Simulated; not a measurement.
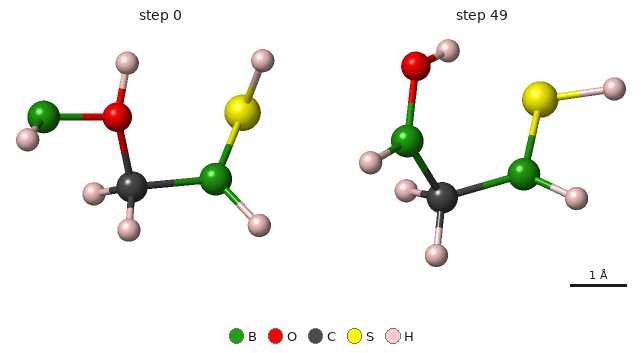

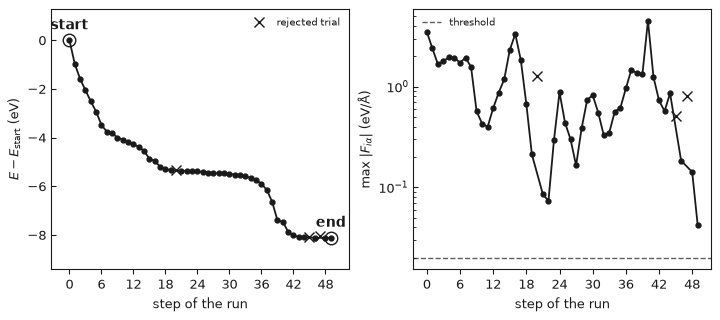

First and last geometry of a relaxation of CH$_{6}$B$_{2}$OS, with the history of the run. A ball-and-stick model, seen at a tilt.

The run was meant to prepare an end point of a later path (hydrogen shift) calculation, from a guessed geometry; whether the relaxed structure still is that end point isn't judged here.

Theory: RKS BLYP-D4/def2-SVP.

The input:
```yaml
crystal:
  periodic: [false, false, false]
  atoms:
    - { symbol: B, position_ang: [-0.2858, 1.5732, 1.3458] }
    - { symbol: O, position_ang: [0.2748, 0.4079, 0.7552] }
    - { symbol: C, position_ang: [-0.5896, -0.0666, -0.2853] }
    - { symbol: B, position_ang: [0.1804, -1.3529, -0.9102] }
    - { symbol: S, position_ang: [1.7957, -1.262, -1.7521] }
    - { symbol: H, position_ang: [-1.0719, 1.5415, 2.2511] }
    - { symbol: H, position_ang: [1.19774, 0.48959, 1.10392] }
    - { symbol: H, position_ang: [-1.5187, -0.3459, 0.1166] }
    - { symbol: H, position_ang: [-0.667, 0.6986, -1.047] }
    - { symbol: H, position_ang: [-0.4603, -2.3972, -0.8478] }
    - { symbol: H, position_ang: [2.4492, -1.5391, -0.5066] }
basis:
  gaussian: { orbitals: def2-SVP }
hamiltonian:
  xc: blyp
  dispersion: d4
relax:
  f_tol: 0.02
  max_steps: 50
```

Command:
```bash
dft run input.yaml --threads 2 --pin off --max-ram 3072MiB --backend cpu --events-out ev --progress --plain --runs-dir out
```

Read the history and describe the run.

Answer. The relaxation stopped without meeting its thresholds, so the last structure isn't shown to be converged. It used up its limit of 50 steps. After 46 accepted moves (49 points after the start) the energy has fallen by 8.116 eV. The largest force component goes from 3.5 to 0.042 eV/Å. The line search rejected the trial steps at points 20, 45, 47 of the run, counted from 0. The atom that moves furthest after the best rigid fit is O2 (1.06 Å). Largest moves by element: O 1.06 Å, B 0.89 Å, H 0.85 Å, S 0.63 Å, C 0.27 Å. Some distances before and after: O2–C3 1.434 → 2.608 Å, B1–B4 3.724 → 2.571 Å, B1–C3 2.333 → 1.610 Å, S5–H11 1.434 → 1.365 Å. New bonds form, among them: B1–C3 (2.33 → 1.61 Å). Bonds break, among them: O2–C3 (1.43 → 2.61 Å). Among the angles between lasting bonds that change: B1–O2–H7 98.8° → 113.5°, B4–S5–H11 89.6° → 99.1°, C3–B4–H10 114.0° → 123.5°. Among other motions, groups turn about B4–S5 by about 85°, B1–O2 by about 75°, C3–B4 by about 25°.

| step | E − E(0), eV | largest force component, eV/Å | note |
| --- | --- | --- | --- |
| 0 | 0.0000 | 3.4993 |  |
| 1 | -0.9707 | 2.3928 |  |
| 2 | -1.5856 | 1.6687 |  |
| 3 | -2.0495 | 1.8018 |  |
| 4 | -2.5087 | 1.9438 |  |
| 5 | -2.9280 | 1.9388 |  |
| 6 | -3.4802 | 1.7229 |  |
| 7 | -3.7476 | 1.9401 |  |
| 8 | -3.8199 | 1.5639 |  |
| 9 | -3.9961 | 0.5676 |  |
| 10 | -4.0775 | 0.4289 |  |
| 12 | -4.2686 | 0.6093 |  |
| 14 | -4.5547 | 1.1787 |  |
| 16 | -4.9635 | 3.3283 |  |
| 18 | -5.2910 | 0.6712 |  |
| 20 | -5.3334 | 1.2620 | rejected |
| 22 | -5.3686 | 0.0733 |  |
| 24 | -5.3831 | 0.8768 |  |
| 26 | -5.4344 | 0.2990 |  |
| 28 | -5.4593 | 0.3854 |  |
| 31 | -5.5153 | 0.5519 |  |
| 33 | -5.5931 | 0.3489 |  |
| 35 | -5.7350 | 0.6110 |  |
| 37 | -6.1441 | 1.4711 |  |
| 39 | -7.4002 | 1.3301 |  |
| 41 | -7.8679 | 1.2424 |  |
| 43 | -8.0741 | 0.5702 |  |
| 45 | -8.0660 | 0.5090 | rejected |
| 47 | -8.0473 | 0.7975 | rejected |
| 49 | -8.1160 | 0.0419 |  |

Cost: the BLYP-D4/def2-SVP relaxation behind this (11 atoms in its input) lasted 76 s of wall time on 2 threads of Intel Xeon Platinum 8488C (Sapphire Rapids), with a peak memory of 0.17 GiB. The host was shared, so the time is rough. The program was a development build.
